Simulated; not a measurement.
Run report: Si$_{5}$H$_{12}$, geometry relaxation

- system: Si$_{5}$H$_{12}$
- method: wB97X-V/def2-SVP, RKS

The geometry comes from this level: PBE0-D4/def2-TZVP. Figures and captions count atoms from 1; the log counts them from 0 in places.

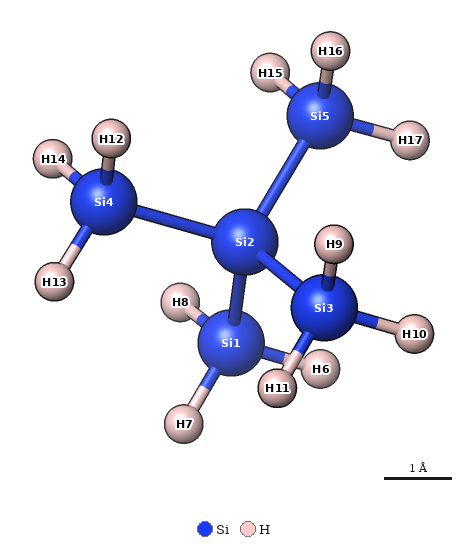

The input geometry (ball-and-stick view, seen at a tilt; atoms are numbered from 1 in the order of the input). Bond lengths as drawn: H–Si 1.49 Å and Si–Si 2.34 Å.

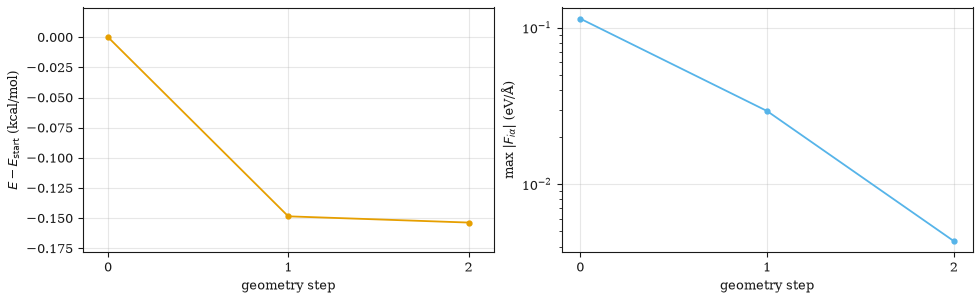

Progress of the relaxation, step by step (the first geometry is step 0 here and step 1 in the log). The energy falls by 0.15 kcal/mol in 2 geometry steps. The largest force component goes from 0.11 to 0.0043 eV/Å. The largest move after the best rigid fit is that of H10, 0.013 Å. By element the largest moves are H 0.013 Å, Si 0.011 Å. Among the contacts that change: Si1–Si2 2.336 → 2.346 Å, Si1–H6 1.488 → 1.494 Å. (Atoms are counted from 1 in the order of the input.)

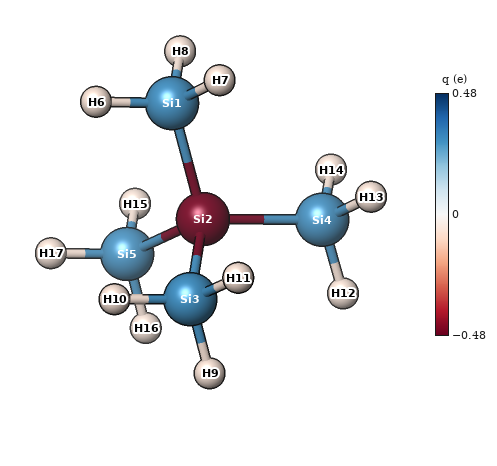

Mulliken charges, as the colour of each atom (ball-and-stick view, seen at a tilt; atoms are numbered from 1 in the order of the input). By element: Si −0.46 to +0.30 and H −0.06 e.

These pictures come from the run below.

## Input
```yaml
basis:
  gaussian:
    orbitals: def2-SVP
crystal:
  periodic: [false, false, false]
  atoms:
    - {symbol: Si, position_ang: [-0.373100, 1.166600, -1.986100]}
    - {symbol: Si, position_ang: [-0.001900, -0.001100, 0.002500]}
    - {symbol: Si, position_ang: [2.215500, 0.293800, 0.674300]}
    - {symbol: Si, position_ang: [-0.416100, -2.274200, -0.339800]}
    - {symbol: Si, position_ang: [-1.431100, 0.812800, 1.661200]}
    - {symbol: H, position_ang: [-0.119200, 2.618800, -1.784800]}
    - {symbol: H, position_ang: [0.535400, 0.667300, -3.053500]}
    - {symbol: H, position_ang: [-1.780200, 0.986300, -2.434900]}
    - {symbol: H, position_ang: [2.471100, -0.440400, 1.942900]}
    - {symbol: H, position_ang: [2.498300, 1.738000, 0.893800]}
    - {symbol: H, position_ang: [3.142700, -0.220400, -0.369500]}
    - {symbol: H, position_ang: [-0.165900, -3.037900, 0.912300]}
    - {symbol: H, position_ang: [0.474100, -2.804800, -1.407600]}
    - {symbol: H, position_ang: [-1.830700, -2.482700, -0.751100]}
    - {symbol: H, position_ang: [-2.850200, 0.623200, 1.256500]}
    - {symbol: H, position_ang: [-1.199600, 0.090200, 2.941100]}
    - {symbol: H, position_ang: [-1.188300, 2.264000, 1.882700]}
hamiltonian:
  xc: {name: wB97X-V}
relax: {}
```

Launch command:
```bash
dft run input.yaml --threads 1 --pin off --max-ram 3480MiB --events-out events.jsonl --progress --plain --runs-dir runs
```

## Log
```
The last accepted step is kept in runs//last_step.txt (removed where the run ends without a failure and the disk answers)
Functional definition: wB97X-V
  name "wB97X-V"
  parameter omega = 0.3/bohr
  parameter cx = 0.167
  parameter cx1 = 0.603
  parameter cx2 = 1.194
  parameter css0 = 0.556
  parameter css1 = -0.257
  parameter cos0 = 1.219
  parameter cos1 = -1.850
  parameter b = 6.0
  parameter c = 0.01
  exchange = spin_sum(e_x_unif_sr(omega)*poly(b97_u_x, 1 - cx, cx1, cx2)) + cx*exact_x_sr(omega) + exact_x_lr(omega)
  correlation = spin_sum(e_c_pw_same_spin*poly(b97_u_same, css0, css1))
      + integral(e_c_pw_opposite_spin*poly(b97_u_opposite, cos0, cos1)) + vv10(b, c)
1538 factors; integrals over basis functions are off by at most 2.7e-4 eV
687 factors; integrals over basis functions are off by at most 3.5e-7 eV
mean field evaluation 1: about -39564.1182 eV, gradient 1.2e1 eV
mean field evaluation 2: about -39564.8045 eV, gradient 3.5e0 eV
mean field evaluation 4: about -39564.8738 eV, gradient 1.8e-1 eV
mean field evaluation 8: about -39564.8957 eV, gradient 7.1e-3 eV
mean field -39564.89569033 eV, -1453.9830985702 hartree, gradient 4.9e-5 eV, S^2 0.000000; 0 other end points of the search recorded, 0 dependent functions left out
the calculation of the forces begins
reference -39564.89568776 eV, -1453.9830984755 hartree; 41, 41 occupied and 109, 109 virtual orbitals, 1538 factors
relax step   1: F+E_penalty+E_count = -39564.89569033 eV  Δ(F+E_penalty+E_count) = +0.000e0 eV  max|allowed force component| = 1.142e-1 eV/Å  Δτ_max = 0.0000 Å  (23 SCF iters, accepted)
these checks for a lower state are left out or cut short: starts, cluster_reference, orbital_swaps, neighbouring_geometries, increment
1538 factors; integrals over basis functions are off by at most 2.8e-4 eV
687 factors; integrals over basis functions are off by at most 3.5e-7 eV
mean field evaluation 16: about -39564.9021 eV, gradient 3.3e-2 eV
mean field -39564.90212762 eV, -1453.9833351362 hartree, gradient 2.8e-5 eV, S^2 0.000000; 0 other end points of the search recorded, 0 dependent functions left out
the calculation of the forces begins
reference -39564.90212504 eV, -1453.9833350413 hartree; 41, 41 occupied and 109, 109 virtual orbitals, 1538 factors
relax step   2: F+E_penalty+E_count = -39564.90212762 eV  Δ(F+E_penalty+E_count) = -6.437e-3 eV  max|allowed force component| = 2.936e-2 eV/Å  Δτ_max = 0.0107 Å  (25 SCF iters, accepted)
these checks for a lower state are left out or cut short: starts, cluster_reference, orbital_swaps, neighbouring_geometries, increment
1538 factors; integrals over basis functions are off by at most 2.8e-4 eV
687 factors; integrals over basis functions are off by at most 3.5e-7 eV
mean field -39564.90235198 eV, -1453.9833433814 hartree, gradient 7.2e-5 eV, S^2 0.000000; 0 other end points of the search recorded, 0 dependent functions left out
the calculation of the forces begins
reference -39564.90234940 eV, -1453.9833432863 hartree; 41, 41 occupied and 109, 109 virtual orbitals, 1538 factors
relax step   3: F+E_penalty+E_count = -39564.90235198 eV  Δ(F+E_penalty+E_count) = -2.244e-4 eV  max|allowed force component| = 4.334e-3 eV/Å  Δτ_max = 0.0043 Å  (19 SCF iters, accepted)
1538 factors; integrals over basis functions are off by at most 2.8e-4 eV
687 factors; integrals over basis functions are off by at most 3.5e-7 eV
mean field evaluation 32: about -39564.9024 eV, gradient 7.1e-3 eV
mean field -39564.90235198 eV, -1453.9833433814 hartree, gradient 7.2e-5 eV, S^2 0.000000; 1 other end points of the search recorded, 0 dependent functions left out
the calculation of the forces begins
reference -39564.90234940 eV, -1453.9833432863 hartree; 41, 41 occupied and 109, 109 virtual orbitals, 1538 factors
Total energy: -39564.90234940 eV, -1453.9833432863 hartree
Atom 0 at    -0.375050     1.171660    -1.994855 Å, force    -0.000918     0.002252    -0.003832 eV/Å
Atom 1 at    -0.001418    -0.000516     0.002428 Å, force     0.000405     0.000081     0.000023 eV/Å
Atom 2 at     2.225738     0.295583     0.676872 Å, force     0.004218     0.000611     0.001295 eV/Å
Atom 3 at    -0.418057    -2.283356    -0.340746 Å, force    -0.000829    -0.004334    -0.000660 eV/Å
Atom 4 at    -1.437325     0.815638     1.668197 Å, force    -0.002790     0.001629     0.003162 eV/Å
Atom 5 at    -0.119154     2.629398    -1.791126 Å, force     0.000177    -0.000979     0.001103 eV/Å
Atom 6 at     0.537343     0.668007    -3.065301 Å, force    -0.000139    -0.000856     0.001393 eV/Å
Atom 7 at    -1.788689     0.989259    -2.442440 Å, force     0.000335    -0.000636     0.001445 eV/Å
Atom 8 at     2.479992    -0.442879     1.950449 Å, force    -0.001330    -0.000078    -0.000691 eV/Å
Atom 9 at     2.508169     1.746013     0.897079 Å, force    -0.001389    -0.000445    -0.000448 eV/Å
Atom 10 at     3.154606    -0.221465    -0.372817 Å, force    -0.001598    -0.000057    -0.000358 eV/Å
Atom 11 at    -0.168557    -3.047328     0.918649 Å, force    -0.000179     0.001782     0.000214 eV/Å
Atom 12 at     0.478307    -2.814684    -1.411356 Å, force     0.000468     0.001416     0.000755 eV/Å
Atom 13 at    -1.838260    -2.490300    -0.755695 Å, force     0.000706     0.001464    -0.000106 eV/Å
Atom 14 at    -2.861392     0.625393     1.258553 Å, force     0.001145    -0.000214    -0.001120 eV/Å
Atom 15 at    -1.204285     0.086778     2.951332 Å, force     0.000717    -0.000791    -0.001447 eV/Å
Atom 16 at    -1.191169     2.272298     1.890775 Å, force     0.001005    -0.000844    -0.000728 eV/Å
Dipole moment:    -0.000124    -0.000217     0.000033 e Å
```

## Trajectory as extended XYZ (Å, eV, eV/Å), 3 frames, from step=1 to step=3
```
17
Properties=species:S:1:pos:R:3:forces:R:3 step=1 energy=-39564.89569
Si   -0.3731    1.1666   -1.9861   -0.0026   0.0087  -0.0162
Si   -0.0019   -0.0011    0.0025    0.0001   0.0000   0.0006
Si    2.2155    0.2938    0.6743    0.0166   0.0044   0.0052
Si   -0.4161   -2.2742   -0.3398   -0.0033  -0.0168  -0.0047
Si   -1.4311    0.8128    1.6612   -0.0096   0.0058   0.0128
H    -0.1192    2.6188   -1.7848    0.0214   0.1117   0.0229
H     0.5354    0.6673   -3.0535    0.0730  -0.0440  -0.0774
H    -1.7802    0.9863   -2.4349   -0.1111  -0.0184  -0.0285
H     2.4711   -0.4404    1.9429    0.0129  -0.0600   0.0993
H     2.4983    1.7380    0.8938    0.0161   0.1142   0.0156
H     3.1427   -0.2204   -0.3695    0.0674  -0.0425  -0.0865
H    -0.1659   -3.0379    0.9123    0.0209  -0.0533   0.1028
H     0.4741   -2.8048   -1.4076    0.0718  -0.0330  -0.0822
H    -1.8307   -2.4827   -0.7511   -0.1118  -0.0098  -0.0322
H    -2.8502    0.6232    1.2565   -0.1098  -0.0178  -0.0385
H    -1.1996    0.0902    2.9411    0.0233  -0.0613   0.0956
H    -1.1883    2.2640    1.8827    0.0248   0.1120   0.0115
17
Properties=species:S:1:pos:R:3:forces:R:3 step=2 energy=-39564.90213
Si   -0.3746    1.1714   -1.9944    0.0047  -0.0155   0.0259
Si   -0.0014   -0.0010    0.0025   -0.0026   0.0009  -0.0002
Si    2.2254    0.2957    0.6769   -0.0287  -0.0051  -0.0079
Si   -0.4187   -2.2833   -0.3409    0.0087   0.0294   0.0031
Si   -1.4373    0.8154    1.6678    0.0206  -0.0089  -0.0215
H    -0.1188    2.6275   -1.7882    0.0030   0.0232  -0.0014
H     0.5385    0.6673   -3.0622    0.0119  -0.0047  -0.0194
H    -1.7871    0.9880   -2.4408   -0.0210  -0.0004  -0.0101
H     2.4774   -0.4425    1.9495    0.0084  -0.0101   0.0197
H     2.5056    1.7454    0.8963    0.0076   0.0214   0.0042
H     3.1521   -0.2214   -0.3727    0.0177  -0.0069  -0.0142
H    -0.1670   -3.0454    0.9177    0.0023  -0.0156   0.0179
H     0.4767   -2.8112   -1.4122    0.0117  -0.0134  -0.0152
H    -1.8384   -2.4887   -0.7537   -0.0211  -0.0062  -0.0069
H    -2.8596    0.6237    1.2579   -0.0232  -0.0012  -0.0033
H    -1.2019    0.0875    2.9495    0.0001  -0.0091   0.0215
H    -1.1900    2.2711    1.8869    0.0000   0.0224   0.0079
17
Properties=species:S:1:pos:R:3:forces:R:3 step=3 energy=-39564.90235
Si   -0.3750    1.1717   -1.9949   -0.0009   0.0023  -0.0038
Si   -0.0014   -0.0005    0.0024    0.0004   0.0001   0.0000
Si    2.2257    0.2956    0.6769    0.0042   0.0006   0.0013
Si   -0.4181   -2.2834   -0.3407   -0.0008  -0.0043  -0.0007
Si   -1.4373    0.8156    1.6682   -0.0028   0.0016   0.0032
H    -0.1192    2.6294   -1.7911    0.0002  -0.0010   0.0011
H     0.5373    0.6680   -3.0653   -0.0001  -0.0009   0.0014
H    -1.7887    0.9893   -2.4424    0.0003  -0.0006   0.0014
H     2.4800   -0.4429    1.9504   -0.0013  -0.0001  -0.0007
H     2.5082    1.7460    0.8971   -0.0014  -0.0004  -0.0004
H     3.1546   -0.2215   -0.3728   -0.0016  -0.0001  -0.0004
H    -0.1686   -3.0473    0.9186   -0.0002   0.0018   0.0002
H     0.4783   -2.8147   -1.4114    0.0005   0.0014   0.0008
H    -1.8383   -2.4903   -0.7557    0.0007   0.0015  -0.0001
H    -2.8614    0.6254    1.2586    0.0011  -0.0002  -0.0011
H    -1.2043    0.0868    2.9513    0.0007  -0.0008  -0.0014
H    -1.1912    2.2723    1.8908    0.0010  -0.0008  -0.0007
```

## Summary

- outcome: converged
- total energy: −1453.983343 hartree
- basis functions: 150
- largest force: 0.005 eV/Å
- SCF solution under orbital rotations: stable
- dipole moment: 0.00 D
- hardware: 1 thread of Arm Neoverse V1, 24 GiB of memory available, shared host
- wall time: 2.4 min
- peak memory: 0.72 GiB
